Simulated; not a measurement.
# In on the Na site in NaF: how the atoms around it move

In on the Na site in NaF, a crystal with space group Fm3̄m: neutral, in a supercell of 64 atoms. The atoms were relaxed with PBE.

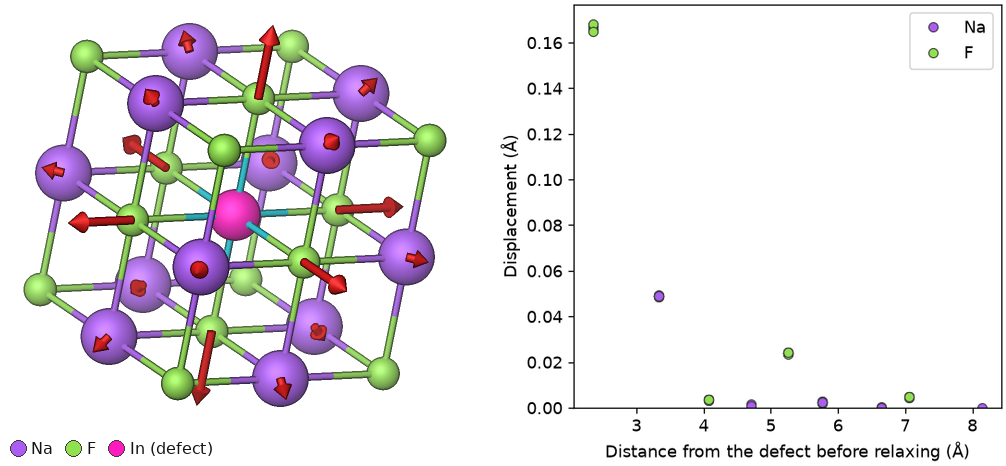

Left: the surroundings of the defect before relaxing, with arrows 9 times as long as the displacements. Right: how far each other atom moves.

The nearest neighbours of the In atom are six F. Their distance from it grows from 2.35 to 2.52 Å on average. The largest displacement of another atom is 0.17 Å; beyond 4.7 Å, half the shortest distance between a defect and its periodic image, no atom moves by more than 0.03 Å.

Run time: 19 s on 4 threads of Arm Neoverse V2, shared host (relaxation of atoms, PBE, Na31InF32, 64 atoms, k-mesh 1×1×1, cutoff 420 eV).
